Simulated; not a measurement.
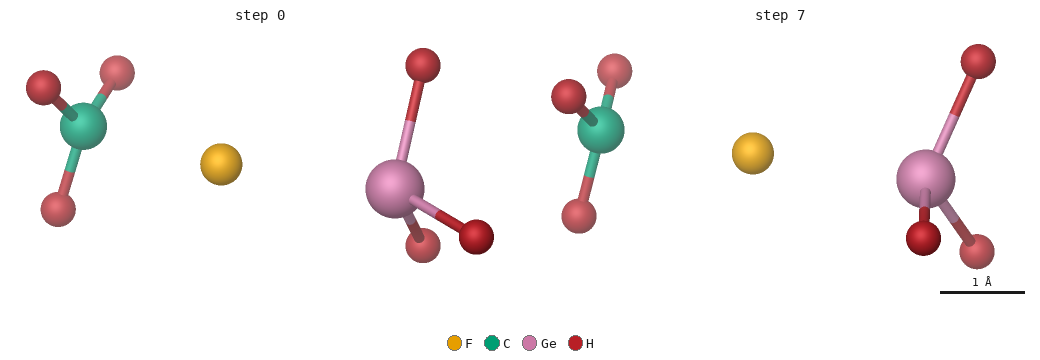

The structure of CH$_{6}$FGe (multiplicity 2) before (left) and after (right) a constrained relaxation, at one scale.

The picture is a ball-and-stick view, seen at a tilt.

The reaction that was planned forms F1–Ge3 and breaks F1–C2 (atoms numbered from 1 in input order).

Computed with UKS PBE0-D4/def2-SVP. Settings: held fixed: the distance between atoms 1 (F) and 3 (Ge), the distance between atoms 1 (F) and 2 (C), counting from 1; force threshold 0.04 eV/Å; at most 150 steps.

Summarise the run.

The energy falls by 7.97 kcal/mol in 6 accepted moves (7 points after the start). The largest force component left free by the constraints goes from 0.7 to 0.018 eV/Å. The line search rejected the trial step at point 5 of the run, counted from 0. The forces were under the threshold at step 4 (counted from 0), but the run went on from there. The atom that moves furthest after the best rigid fit is an H atom (0.87 Å). Largest moves by element: H 0.87 Å, F 0.31 Å, Ge 0.28 Å, C 0.10 Å. Near-neighbour distances that change, for instance: C–H 1.071 → 1.090 Å, Ge–H 1.516 → 1.534 Å, Ge–H 1.552 → 1.534 Å. Bond angles that change, for instance: H–Ge–H 107.0° → 113.0°. Cost: 9 s on 8 threads of Arm Neoverse V1, with other jobs on the host.
